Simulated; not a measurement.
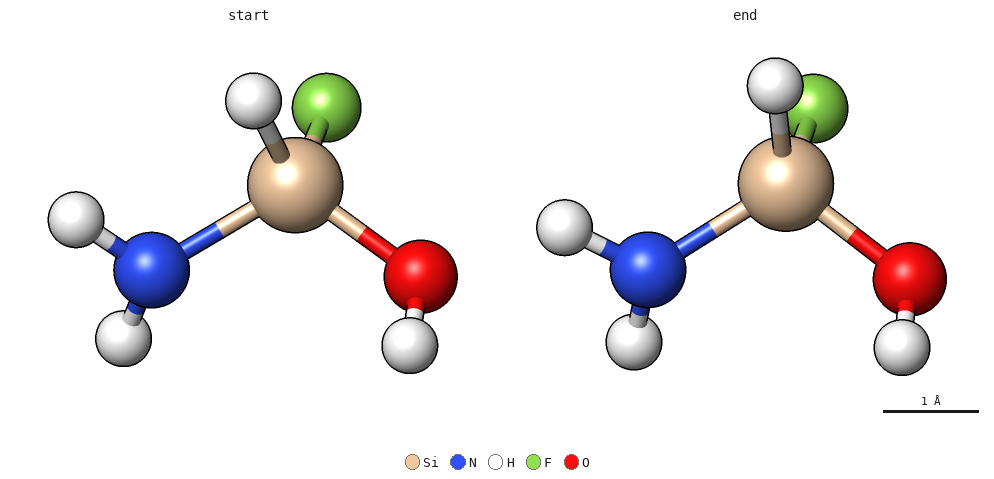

The structure of SiNH4OF before (left) and after (right) a relaxation, at one scale.

Style: ball-and-stick. Shown at a tilt.

The run was meant to prepare an end point of a later path (reaction) calculation, from a guessed geometry; whether the relaxed structure still is that end point isn't judged here.

All numbers below come from RKS B3LYP-D4/def2-SVP. Set-up: no spin polarisation; force threshold 0.03 eV/Å; at most 50 steps.

### What changed between the two?

The largest move after the best rigid fit is that of an H atom, 0.31 Å. Largest moves by element: H 0.31 Å, F 0.11 Å, Si 0.09 Å, O 0.09 Å, N 0.01 Å. Some distances before and after: N–Si 1.758 → 1.712 Å, H–Si 1.453 → 1.480 Å, O–Si 1.648 → 1.654 Å, F–Si 1.619 → 1.624 Å. Bond angles that change, for instance: N–Si–H 91.3° → 107.6°, H–Si–O 120.6° → 115.1°, Si–N–H 114.9° → 120.1°. After 8 geometry steps the energy has fallen by 22.0 kJ/mol. Largest force component: 1.8 eV/Å at the start, 0.0099 eV/Å at the end. Cost: 31 s on 1 thread of Arm Neoverse V1 (shared host), peak memory 0.15 GiB.
